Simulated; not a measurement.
# CeZnS3 (model cell, started as cubic perovskite with Ce in the octahedra): a soft mode frozen in

Aim: this structure of CeZnS3 (model cell, started as cubic perovskite with Ce in the octahedra) is to be tested for unstable modes, and one is followed downhill.

Program: an electronic-structure code. Level of theory: DFT PBEsol, scalar-relativistic, plane waves, PAW; PAW set soft_1. Results are calculated unless marked as measured.

The structure was built from a prototype and need not be the compound's stable phase.

**1. Starting point**

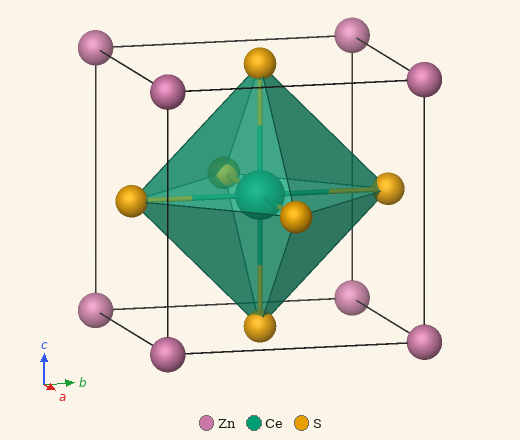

The cell as given, slightly off an axis (zinc pink, cerium teal, sulfur orange). Some periodic images of atoms are drawn too.

**2. Phonons on a q mesh**

The cell comes from relaxations at this level that are not shown. Stability and thermal properties need the whole zone. Linear response on a 2×2×2 q mesh gives force constants as far as a supercell of that size would.

The input, input.yaml:

```yaml
crystal:
  lattice:
    - [5.2201691733, 0.0, 0.0]
    - [0.0, 5.2201691733, 0.0]
    - [0.0, 0.0, 5.2201691733]
  atoms:
    - { symbol: Zn, position: [0.0, 0.0, 0.0] }
    - { symbol: Ce, position: [0.5, 0.5, 0.5] }
    - { symbol: S, position: [0.5, 0.5, 0.0] }
    - { symbol: S, position: [0.5, 0.0, 0.5] }
    - { symbol: S, position: [0.0, 0.5, 0.5] }
kpoints:
  mp_grid: { grid: [8, 8, 8] }
hamiltonian:
  xc: pbesol
  pseudopotentials: { kind: paw, paw: { folder: soft_1 }, xc_functional: pbe }
scf:
  occupations: { method: methfessel_paxton, width: 0.2 }
output:
  eigenvalues: true
phonons:
  method: dfpt
  qmesh: [2, 2, 2]
  temperatures: { t_max: 1000, t_step: 50 }
  qpath:
    path:
      - [[0.0, 0.0, 0.0], [0.0, 0.5, 0.0], [0.5, 0.5, 0.0], [0.0, 0.0, 0.0], [0.5, 0.5, 0.5], [0.0, 0.5, 0.0]]
      - [[0.5, 0.5, 0.5], [0.5, 0.5, 0.0]]
    npoints: 10
```

Started as:

```
$ dft run input.yaml --threads 4 --pin off --max-ram 16384MiB --backend cpu --events-out ev --progress --plain --runs-dir out
```

Numbers of over 12 decimals in the logs are rounded to 6 here.

Log:

```text
band count auto-derived: 31 (N_el = 42.0; filled up to band 21; 26 by the electrons, moments and atoms)
Engine: dft, aarch64-unknown-linux-gnu
Pseudopotentials: kind: paw
Pseudopotential: Zn, paw, valence charge 12, recommended cutoff 420 eV (normal), soft_1/Zn.paw
Pseudopotential: Ce, paw, valence charge 12, recommended cutoff 420 eV (normal), soft_1/Ce.paw
Pseudopotential: S, paw, valence charge 6, recommended cutoff 420 eV (normal), soft_1/S.paw
Functional definition: PBEsol
  exchange = pbesol_x
  correlation = pbesol_c
Crystal: 5 atoms, lattice volume = 142.250 Å³
Basis set: ecut = 420 eV, 2801 PW (Γ), exchange–correlation on 72×72×72 points (8 copies of the dense FFT grid, shifted against one another)
Bands: 31, of which v1, the nominal top of the filled ones, is band 21 counted from 1 (20 counted from 0)
Symmetry: 48 space group operations
k-points: 35 of 512
Non-local potential: Zn, projectors of the file, l = 0: 2, l = 1: 2, l = 2: 3, l = 3: 1
Non-local potential: Ce, projectors of the file, l = 0: 3, l = 1: 2, l = 2: 2, l = 3: 3
Non-local potential: S, projectors of the file, l = 0: 2, l = 1: 2, l = 2: 1
PAW form: soft (Blöchl's): semilocal exchange-correlation on the pseudo side does not see the compensation charge
PAW frozen core: Zn, regenerated for the run's functional, and the local potential with it (the file was generated under x = pbe(κ = 0.804, μ = 0.219515), c = pbe(β = 0.066725))
PAW frozen core: Ce, regenerated for the run's functional, and the local potential with it (the file was generated under x = pbe(κ = 0.804, μ = 0.219515), c = pbe(β = 0.066725))
PAW frozen core: S, regenerated for the run's functional, and the local potential with it (the file was generated under x = pbe(κ = 0.804, μ = 0.219515), c = pbe(β = 0.066725))
PAW one-centre angular grid: Zn, 590 points (default); XC on 64 Gauss nodes
PAW one-centre angular grid: Ce, 590 points (default); XC on 64 Gauss nodes
PAW one-centre angular grid: S, 110 points (default); XC on 64 Gauss nodes
Initial density: superposition of atomic densities (chi_scale 0.1, normalization cell, long waves kept (reshape's long-wave potential 0.00 eV rms))
Initial wavefunctions: pseudopotential atomic-orbital guess
Functional: x = pbesol(κ = 0.804, μ = 0.123457), c = pbesol(β = 0.046)
SCF iter   1: F=—  HF=-12428.938902 eV  |F-HF|=—  |Δ(HF+E_count)|=         —  Δρ=2.75e-1  dr2=1.91e2  ethr=3.10e-3  ⟨swp⟩=6.0  Hψ=5185  notcnv=0
preconditioner: auto → Kerker (q_TF=auto, 2.226 Å⁻¹)  [metal: Δε(μ)=0.022 eV  Ē_g=7.211 eV  σ=0.200 eV  W_gap=0.09  n_scr=26 (ndim 8)  ℏωp=19.7 eV  f_vac=0.000  D(μ)=15.78/eV (n_scr^D=202)]
SCF iter   2: F=—  HF=-12424.552902 eV  |F-HF|=—  |Δ(HF+E_count)|=    4.39e0  S|Δr|=    0.00e0  Δρ=1.47e-1  dr2=5.77e1  ethr=3.10e-3  ⟨swp⟩=3.0  Hψ=2083  notcnv=0  defer=47
SCF iter   3: F=—  HF=-12422.491311 eV  |F-HF|=—  |Δ(HF+E_count)|=    2.06e0  S|Δr|=    0.00e0  Δρ=3.28e-2  dr2=2.44e0  ethr=3.10e-3  ⟨swp⟩=3.0  Hψ=2204  notcnv=0  defer=39
SCF iter   4: F=—  HF=-12422.384505 eV  |F-HF|=—  |Δ(HF+E_count)|=   1.07e-1  S|Δr|=    0.00e0  Δρ=2.09e-2  dr2=8.98e-1  ethr=3.10e-3  ⟨swp⟩=2.3  Hψ=2089  notcnv=0  defer=31
SCF iter   5: F=—  HF=-12422.353022 eV  |F-HF|=—  |Δ(HF+E_count)|=   3.15e-2  S|Δr|=    0.00e0  Δρ=1.46e-2  dr2=4.41e-1  ethr=2.14e-3  ⟨swp⟩=1.0  Hψ=1031  notcnv=0  defer=32
SCF iter   6: F=—  HF=-12422.319725 eV  |F-HF|=—  |Δ(HF+E_count)|=   3.33e-2  S|Δr|=    0.00e0  Δρ=2.72e-3  dr2=8.32e-3  ethr=1.05e-3  ⟨swp⟩=2.0  Hψ=1604  notcnv=0  defer=48
SCF iter   7: F=—  HF=-12422.318629 eV  |F-HF|=—  |Δ(HF+E_count)|=   1.10e-3  S|Δr|=    0.00e0  Δρ=3.84e-4  dr2=4.85e-4  ethr=1.98e-5  ⟨swp⟩=2.2  Hψ=1460  notcnv=0  defer=48
SCF iter   8: F=—  HF=-12422.318656 eV  |F-HF|=—  |Δ(HF+E_count)|=   2.74e-5  S|Δr|=    0.00e0  Δρ=3.93e-4  dr2=2.79e-4  ethr=1.16e-6  ⟨swp⟩=2.0  Hψ=1466  notcnv=0  defer=48
SCF iter   9: F=—  HF=-12422.318635 eV  |F-HF|=—  |Δ(HF+E_count)|=   2.15e-5  S|Δr|=    0.00e0  Δρ=2.31e-4  dr2=1.10e-4  ethr=6.65e-7  ⟨swp⟩=1.9  Hψ=1147  notcnv=0  defer=48
SCF iter  10: F=—  HF=-12422.318628 eV  |F-HF|=—  |Δ(HF+E_count)|=   7.41e-6  S|Δr|=    0.00e0  Δρ=7.66e-5  dr2=1.14e-5  ethr=2.63e-7  ⟨swp⟩=1.1  Hψ=1018  notcnv=0  defer=48
[...]
SCF iter  12: F=—  HF=-12422.318629 eV  |F-HF|=—  |Δ(HF+E_count)|=   8.40e-7  S|Δr|=    0.00e0  Δρ=5.66e-6  dr2=8.45e-8  ethr=1.01e-9  ⟨swp⟩=2.4  Hψ=1538  notcnv=0  defer=48
SCF iter  13: F=—  HF=-12422.318629 eV  |F-HF|=—  |Δ(HF+E_count)|=   5.37e-9  S|Δr|=    0.00e0  Δρ=1.09e-6  dr2=2.34e-9  ethr=2.01e-10  ⟨swp⟩=1.1  Hψ=1028  notcnv=0  defer=48
SCF iter  14: F=—  HF=-12422.318629 eV  |F-HF|=—  |Δ(HF+E_count)|=  2.78e-10  S|Δr|=    0.00e0  Δρ=2.29e-7  dr2=6.60e-11  ethr=5.57e-12  ⟨swp⟩=2.5  Hψ=1504  notcnv=0  defer=48
SCF iter  15: F=-12422.318629 eV  HF=-12422.318629 eV  |F-HF|=0.00e0  |Δ(HF+E_count)|=  4.18e-11  S|Δr|=    0.00e0  Δρ=6.63e-8  dr2=6.44e-12  ethr=1.00e-12  ⟨swp⟩=13.2  Hψ=6335  notcnv=0
SCF 1 converged in 15 iterations: F = -12422.318629 eV  dr2 = 6.44e-12
  greatest PAW one-centre occupation: 0.988 electrons in one spin orbital (limit 2), on the Zn atom at site 0 (counted from 0), in its partial waves of l = 2
Initial density: read from a saved state, or passed on in memory by an earlier SCF of this step, an earlier step, the calling program or the single point that the run made first
iter 1 solved again at ethr=1.74e-8 eV; its pass at ethr=3.10e-3 eV (dr2=7.32e-6 eV) is discarded
SCF iter   1: F=—  HF=-12422.318630 eV  |F-HF|=—  |Δ(HF+E_count)|=         —  Δρ=3.53e-7  dr2=2.66e-10  ethr=1.74e-8  ⟨swp⟩=4.4  Hψ=8886  notcnv=0
eigensolver tolerance schedule: the retry pair's looser diagonalisation over-reported the residual by 27480.20 of it (diagonalisation noise at 0.18 of the residual, at the tolerance the schedule requests for it); recorded, not acted on — ethr = c·dr2/N_el stays at c = 1.0e-1
preconditioner: auto → Kerker (q_TF=auto, 2.226 Å⁻¹)  [metal: Δε(μ)=0.035 eV  Ē_g=8.264 eV  σ=0.200 eV  W_gap=0.15  n_scr=26 (ndim 8)  ℏωp=19.7 eV  f_vac=0.008  D(μ)=4.10/eV (n_scr^D=26)]
SCF iter   2: F=—  HF=-12422.318629 eV  |F-HF|=—  |Δ(HF+E_count)|=   1.37e-6  S|Δr|=    0.00e0  Δρ=1.93e-7  dr2=6.46e-11  ethr=1.00e-12  ⟨swp⟩=4.1  Hψ=2951  notcnv=0
SCF iter   3: F=—  HF=-12422.318629 eV  |F-HF|=—  |Δ(HF+E_count)|=  5.46e-12  S|Δr|=    0.00e0  Δρ=1.36e-7  dr2=3.60e-11  ethr=1.00e-12  ⟨swp⟩=1.0  Hψ=1085  notcnv=0
SCF iter   4: F=—  HF=-12422.318629 eV  |F-HF|=—  |Δ(HF+E_count)|=  7.28e-12  S|Δr|=    0.00e0  Δρ=8.91e-8  dr2=1.79e-11  ethr=1.00e-12  ⟨swp⟩=1.0  Hψ=1085  notcnv=0
SCF iter   5: F=-12422.318629 eV  HF=-12422.318629 eV  |F-HF|=1.09e-11  |Δ(HF+E_count)|=    0.00e0  S|Δr|=    0.00e0  Δρ=4.91e-8  dr2=6.62e-12  ethr=1.00e-12  ⟨swp⟩=3.2  Hψ=2246  notcnv=0
SCF 2 converged in 5 iterations: F = -12422.318629 eV  dr2 = 6.62e-12
phonons: the bands overlap, so this run is a metal and interpolates without the dipole-dipole term. If the crystal is really an insulator or semiconductor, its LO-TO splitting is missing
NSCF: frozen V_eff on 35 k-points
NSCF: frozen V_eff on 125 k-points
DFPT response loops at q = (0, 0, 0) (fractional): preconditioner auto → Kerker (q_TF=auto, 2.226 Å⁻¹) (partly filled bands, converged f_vac=0.008); β = 1.00, the filter's whole step (`scf.mixing.beta` (0.50) is not read by the response loops under this deck's `scf.mixing.preconditioner`; to damp them name `kerker` or `kerker_dos`, under which they read `scf.mixing.beta`, and type it under 1.00, their step now; both keys bind the ground state too); Broyden in place of MSR1
NSCF: frozen V_eff on 250 k-points
DFPT response loops at q = (0, 0, -0.5) (fractional): mixed as the last ones told, above
NSCF: frozen V_eff on 250 k-points
DFPT response loops at q = (0, -0.5, -0.5) (fractional): mixed as the last ones told, above
NSCF: frozen V_eff on 250 k-points
DFPT response loops at q = (-0.5, -0.5, -0.5) (fractional): mixed as the last ones told, above
SCF converged after 15 iterations
Stability not checked: this state was not tested for a lower state beside it, because cold or Methfessel-Paxton smearing, or corrected tetrahedra, fill the levels in a way that the test cannot read (fill_not_monotonic; see scf.lower_state_search)
Free energy (F): -12422.318629 eV
Harris-Foulkes:  -12422.318629 eV  (|F-HF|=0.00e0)
Internal energy: -12422.327348 eV  (E = F + TS)
E sigma→0 (E₀):  -12422.320809 eV
Entropy (-TS):   0.008719 eV (1.744 meV/atom)
Fermi energy:    4.082760 eV
--- Per-component energies (eV) ---
  E_band       = -143.274356
  E_kinetic    = 693.571860
  E_local      = -3327.183986  (includes V_loc(G=0)·N_el)
  E_nonlocal   = 1035.191109
  E_hartree    = 1227.363889
  E_xc         = -480.808484
  E_vxc        = -461.716335  (∫ρ·V_xc dr)
  E_paw        = -9125.680272  (= ΣΔE_a)
  E_vpaw       = -537.864451  (= ΣTr[D̂ρ^β])
  E_aug_tail   = -0.000261  (compensation charges beyond the density's cutoff)
  E_ewald      = -2445.990257
  E_core_change = 1.209054  (= ΣΔE_core)
  E_smearing   = 0.008719  (= −TS)
  E_closure    = 0.000000  (closes the sum)
  Σ components = -12422.318629   (vs F -12422.318629, Δ=0.00e0)
--- Band table (eV; the first three rows and the last of 35) ---
  k-point 0: bands = [... 17 lower, 3.3281, 3.3281, 3.7557, 3.7557, 3.7557, 5.5920, 5.9680, 5.9680, ... 6 higher]
  k-point 1: bands = [... 17 lower, 3.2661, 3.2922, 3.5849, 3.7514, 3.7514, 5.5902, 5.8694, 5.8694, ... 6 higher]
  k-point 2: bands = [... 17 lower, 3.1501, 3.2083, 3.7462, 3.7462, 4.0277, 5.5862, 5.7480, 5.7480, ... 6 higher]
  k-point 34: bands = [... 17 lower, 1.3745, 2.8555, 4.4869, 4.4869, 4.4869, 5.5457, 5.5457, 5.5457, ... 6 higher]
--- Phonons (Γ-DFPT): 4 representative perturbations + reference (Σ response iterations 13) ---
  ASR residual: 7.368e-5 → 0.000e0 eV/Å²; symmetrization residual: 3.653e-6 eV/Å²
  ASR residual per site (eV/Å²): 7.37e-5 5.67e-6 2.59e-5 2.59e-5 2.59e-5
  Γ frequencies (cm⁻¹): -102.57 -102.57 -102.57 -99.81 -99.81 -99.81 -37.30 -37.30 -37.30 0.00 0.00 0.00 325.80 325.80 325.80
--- Phonons (arbitrary-q DFPT): 4 irreducible q on the 2×2×2 mesh ---
  q = [0.0000, 0.0000, 0.0000] (star 1, of the zone-centre solve; hermiticity 7.11e-7, symmetrization 1.60e-13): -102.57 -102.57 -102.57 -99.81 -99.81 -99.81 -37.30 -37.30 -37.30 -0.00 0.00 0.00 325.80 325.80 325.80
  q = [0.0000, 0.0000, -0.5000] (star 3, 9 solved perturbations in 975 linear systems a pass and spin channel, the states on 125 of 512 k-point pairs; hermiticity 1.03e-6, symmetrization 7.47e-8): -132.12 -104.61 -97.40 -97.40 -72.18 -72.18 -71.26 -60.68 -60.68 -35.22 -35.22 155.42 329.17 329.17 347.63
  q = [0.0000, -0.5000, -0.5000] (star 3, 9 solved perturbations in 975 linear systems a pass and spin channel, the states on 125 of 512 k-point pairs; hermiticity 1.14e-6, symmetrization 2.90e-8): -134.04 -113.38 -113.38 -83.77 -71.59 -71.59 -64.13 -64.13 -63.89 -41.58 151.11 151.11 323.53 334.31 379.37
  q = [-0.5000, -0.5000, -0.5000] (star 1, 4 solved perturbations in 350 linear systems a pass and spin channel, the states on 125 of 512 k-point pairs; hermiticity 4.03e-7, symmetrization 8.98e-9): -132.94 -132.94 -132.94 -92.49 -92.49 -92.49 40.37 40.37 40.37 147.57 147.57 147.57 336.32 336.32 400.13
  sum rule: each row above includes the acoustic sum rule's correction from the zone centre's row sums; it moved no ω² by more than (0.55 cm⁻¹)²
  mesh force constants: q→R imaginary residual 1.54e-18; ASR residual 7.368e-5 → 0.000e0 eV/Å²; symmetrization residual 7.105e-15 eV/Å²
  interpolated dispersion: 62 rows × 15 modes
  density of states and harmonic sums: on the 12×12×12 q-mesh, interpolated from the force constants of a 2×2×2 supercell (no non-analytic term)
  largest difference from the sums on the solved wave vectors: F 2.55e-1 eV, S 3.42e-4 and C_V 8.77e-5 eV/K
  zero-point energy: 0.080659 eV/cell   skipped modes (ω ≤ 0): 771, of them read as no rigid motion or as one in doubt: 768 (9.111e0 modes/cell left out, lowest -134.04 cm⁻¹)   left out of the sums: 6.08e-1 of the cell's modes: C_V's classical limit lies that fraction below 3 k_B per atom; for a crystal, a wire or a layer, F and S can be off by more, and a phonons.interpolated_qmesh denser along its periods is the remedy for the sampling
```

Run time: 4.9 min. Hardware: 4 threads of Arm Neoverse V1, shared host; peak memory 1.6 GiB.

Numbers from this step:

- volume per atom: 28.45 Å³
- gap on the k-mesh: 0 eV
- sum-rule residual before enforcement: 7.37e-5 eV/Å²
- lowest frequency on the path: -134.0 cm⁻¹
- point group: m-3m
- highest frequency on the path or at a solved wavevector: 400.1 cm⁻¹
- highest optical mode at the zone centre (no LO-TO term): 325.8 cm⁻¹
- lowest optical zone-centre mode: -102.6 cm⁻¹
- lowest mode on the q mesh (acoustic modes at Γ apart): -134.0 cm⁻¹

Frequencies (cm⁻¹) solved at each irreducible wavevector; negative means imaginary. Frequencies by wavevector, by row:

```
q in reciprocal lattice units  star  mode 1  mode 2  mode 3  mode 4  mode 13  mode 14  mode 15
                        0 0 0     1  -102.6  -102.6  -102.6   -99.8    325.8    325.8    325.8
                     0 0 -0.5     3  -132.1  -104.6   -97.4   -97.4    329.2    329.2    347.6
                  0 -0.5 -0.5     3    -134  -113.4  -113.4   -83.8    323.5    334.3    379.4
               -0.5 -0.5 -0.5     1  -132.9  -132.9  -132.9   -92.5    336.3    336.3    400.1
```

Interpolated from a 2×2×2 q mesh. The phonon branches at the labelled points (cm⁻¹):

```
    point  branch 1  branch 2  branch 3  branch 4  branch 12  branch 13  branch 14  branch 15
        Γ      -103      -103      -103      -100          0        326        326        326
        X      -132      -105       -97       -97        155        329        329        348
        M      -134      -113      -113       -84        151        324        334        379
        Γ      -103      -103      -103      -100          0        326        326        326
        R      -133      -133      -133       -92        148        336        336        400
        X      -132      -105       -97       -97        155        329        329        348
jump to R      -133      -133      -133       -92        148        336        336        400
        M      -134      -113      -113       -84        151        324        334        379
```

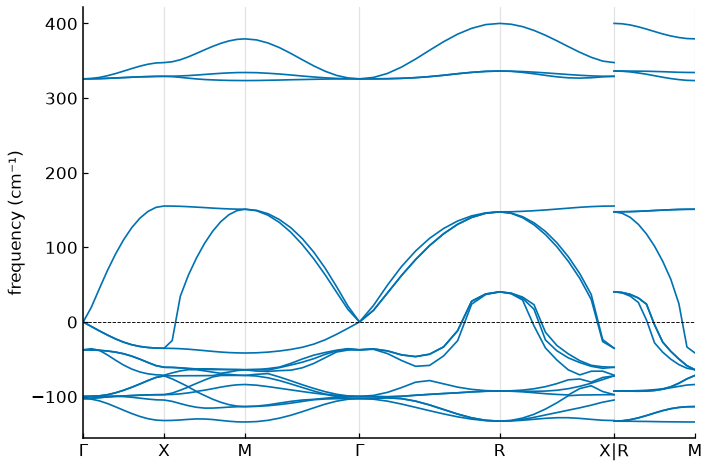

Phonon branches along the path.

Symmetry leaves 4 wavevectors to solve. The lowest mode among them, the acoustic zeros apart, lies at q = (0, -0.5, -0.5) and is imaginary, 134.0i cm⁻¹, so the energy falls along it.

**3. The mode frozen in, largest atomic shift 0 Å**

The mode followed lies at q = (0, -0.5, -0.5) with frequency 134.0i cm⁻¹, the softest among the wavevectors solved. At small amplitude the distorted cell has space group no. 127 by a symmetry search on the positions. The undistorted cell that holds it gives the zero of energy on the same k mesh.

System of this step: CeZnS3 (model cell, started as cubic perovskite with Ce in the octahedra). Symmetry: Pm-3m, No. 221, cubic system. Conventional cell: a = 5.220 Å, b = 5.220 Å, c = 5.220 Å, α = 90.00°, β = 90.00°, γ = 90.00°. Nearest to Zn lie 12 S at 3.69 Å. Ce has 6 S at 2.61 Å nearest. Nearest to S lie 2 Ce at 2.61 Å. Nearest to S lie 2 Ce at 2.61 Å. Farther neighbours and most contacts between anions are not listed.

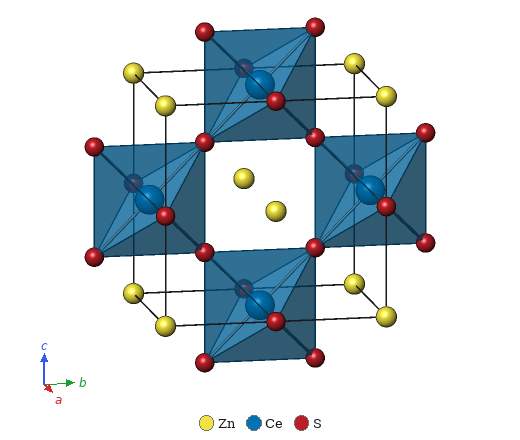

The cell of this step (zinc yellow, cerium blue, sulfur red). Some periodic images of atoms are drawn too.

The input, input.yaml:

```yaml
crystal:
  lattice:
    - [-5.2201691733, 0.0, 0.0]
    - [0.0, -5.2201691733, -5.2201691733]
    - [0.0, -5.2201691733, 5.2201691733]
  atoms:
    - { symbol: Zn, position: [1.0, 0.0, 0.0] }
    - { symbol: Zn, position: [1.0, 0.5, 0.5] }
    - { symbol: Ce, position: [0.5, 0.0, 0.5] }
    - { symbol: Ce, position: [0.5, 0.5, 0.0] }
    - { symbol: S, position: [0.5, 0.25, 0.25] }
    - { symbol: S, position: [0.5, 0.75, 0.75] }
    - { symbol: S, position: [0.5, 0.25, 0.75] }
    - { symbol: S, position: [0.5, 0.75, 0.25] }
    - { symbol: S, position: [0.0, 0.0, 0.5] }
    - { symbol: S, position: [0.0, 0.5, 0.0] }
kpoints:
  mp_grid: { grid: [8, 6, 6] }
hamiltonian:
  xc: pbesol
  pseudopotentials: { kind: paw, paw: { folder: soft_1 }, xc_functional: pbe }
scf:
  occupations: { method: methfessel_paxton, width: 0.2 }
output:
  forces: true
  stress: true
  eigenvalues: true
```

Log:

```text
[...]
Crystal: 10 atoms, lattice volume = 284.501 Å³
Basis set: ecut = 420 eV, 5553 PW (Γ), exchange–correlation on 72×100×100 points (8 copies of the dense FFT grid, shifted against one another)
Bands: 61, of which v1, the nominal top of the filled ones, is band 42 counted from 1 (41 counted from 0)
Symmetry: 32 space group operations
[...]
k-points: 50 of 288
[...]
k-point 0: bands = [... 38 lower, 3.7062, 3.7540, 3.7540, 3.7547, 4.1093, 4.4773, 5.5439, 5.5439, ... 15 higher]
  k-point 1: bands = [... 38 lower, 3.6028, 3.6739, 3.7083, 3.7498, 4.1869, 4.3312, 5.5509, 5.5557, ... 15 higher]
  k-point 2: bands = [... 38 lower, 3.4690, 3.7147, 3.7381, 3.9121, 4.0160, 4.3025, 5.5622, 5.5831, ... 15 higher]
  k-point 49: bands = [... 38 lower, 3.7055, 3.7055, 4.1092, 4.1092, 4.4769, 4.4769, 5.5442, 5.5442, ... 15 higher]
[key lines of the parts left out:]
SCF converged after 13 iterations
Free energy (F): -24844.633162 eV
Fermi energy:    4.083765 eV
P = ⅓ Tr σ = 0.0200 GPa (0.200 kbar)
```

Run time: 19 s. Hardware: 4 threads; peak memory 1.1 GiB.

Numbers from this step:

```yaml
pressure: 0.01998 GPa
energy_from_the_undistorted_cell: 0 meV/atom
```

The run ends at a pressure of 0.02 GPa.

**4. The mode frozen in, largest atomic shift 0.6 Å**

The atoms are moved along the unstable eigenvector, the largest shift by 0.6 Å, with the cell fixed.

input.yaml, the sections that differ from step 3:

```yaml
crystal:
  lattice:
    - [-5.2201691733, 0.0, 0.0]
    - [0.0, -5.2201691733, -5.2201691733]
    - [0.0, -5.2201691733, 5.2201691733]
  atoms:
    - { symbol: Zn, position: [1.0, 0.0, 0.0] }
    - { symbol: Zn, position: [1.0, 0.5, 0.5] }
    - { symbol: Ce, position: [0.5, 0.0, 0.5] }
    - { symbol: Ce, position: [0.5, 0.5, 0.0] }
    - { symbol: S, position: [0.5, 0.3074694019, 0.3074694019] }
    - { symbol: S, position: [0.5, 0.6925305981, 0.6925305981] }
    - { symbol: S, position: [0.5, 0.1925305981, 0.8074694019] }
    - { symbol: S, position: [0.5, 0.8074694019, 0.1925305981] }
    - { symbol: S, position: [0.0, 0.0, 0.5] }
    - { symbol: S, position: [0.0, 0.5, 0.0] }
# kpoints, hamiltonian, scf, output: as in step 3
```

Log:

```text
[...]
Crystal: 10 atoms, lattice volume = 284.501 Å³
Basis set: ecut = 420 eV, 5553 PW (Γ), exchange–correlation on 72×100×100 points (8 copies of the dense FFT grid, shifted against one another)
Bands: 61, of which v1, the nominal top of the filled ones, is band 42 counted from 1 (41 counted from 0)
Symmetry: 16 space group operations
[...]
k-points: 50 of 288
[...]
k-point 0: bands = [... 38 lower, 3.6847, 3.6847, 3.7506, 3.7883, 4.1447, 4.3734, 5.3798, 5.3798, ... 15 higher]
  k-point 1: bands = [... 38 lower, 3.5531, 3.6305, 3.7526, 3.7850, 4.2503, 4.4046, 5.3841, 5.3927, ... 15 higher]
  k-point 2: bands = [... 38 lower, 3.6103, 3.6546, 3.7583, 3.7766, 4.4328, 4.4433, 5.3930, 5.4077, ... 15 higher]
  k-point 49: bands = [... 38 lower, 3.5835, 3.5835, 3.9505, 3.9505, 4.9077, 4.9077, 5.3655, 5.3655, ... 15 higher]
[key lines of the parts left out:]
SCF converged after 12 iterations
Free energy (F): -24845.896252 eV
Fermi energy:    4.252410 eV
P = ⅓ Tr σ = -2.9470 GPa (-29.470 kbar)
```

It took 19 s on 4 threads; peak memory 1.1 GiB.

Numbers from this step:

```yaml
pressure: -2.947 GPa
energy_from_the_undistorted_cell: -126.5 meV/atom
```

The energy, extrapolated to zero smearing, is -126.53 meV/atom against the undistorted cell.

The run ends at a pressure of -2.95 GPa, with forces up to 0.85 eV/Å.

(Continued in part 2 of 3.)

[Logs are printed without paths, hosts, clocks, repeated set-up lines and the standing remarks that a program may print on its own settings, such as how far it seeks lower states.]

[Hosts, paths, dates, database ids (printed as entryN), source tags and the programs' standing remarks are cut or masked in the printed files.]
